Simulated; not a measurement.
# States layer by layer in Al(111)-c(4x2)-Si, fcc site

The density of states of Al(111)-c(4x2)-Si, fcc site, projected onto the atoms of each layer (PBE-D3(BJ), 10 × 12 k-points in the plane). Symbols along the top name the layers, the dashed line is the Fermi level. The brightest or darkest 1 % of values share one colour.

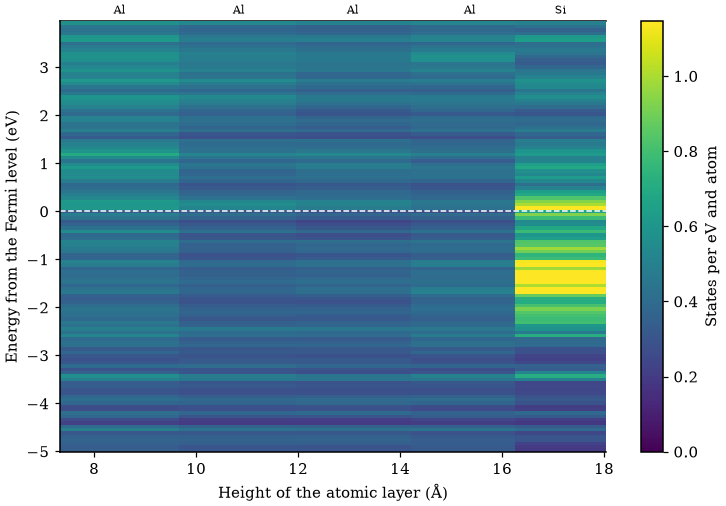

Within 1 eV of the Fermi level the Si layer at 17.1 Å (one atom a cell, where full layers have four) has the most states, 0.72 per eV and atom, and the Al layers at 10.8, 13.1 and 15.4 Å the fewest, 0.37.

Values given without a source come from calculations.

The run (SCF and DOS, PBE-D3(BJ), Al16Si, 17 atoms, k-mesh 10×12×1, cutoff 420 eV) took 48 s on 2 threads of AMD EPYC 9R45 (Zen 5), shared host.
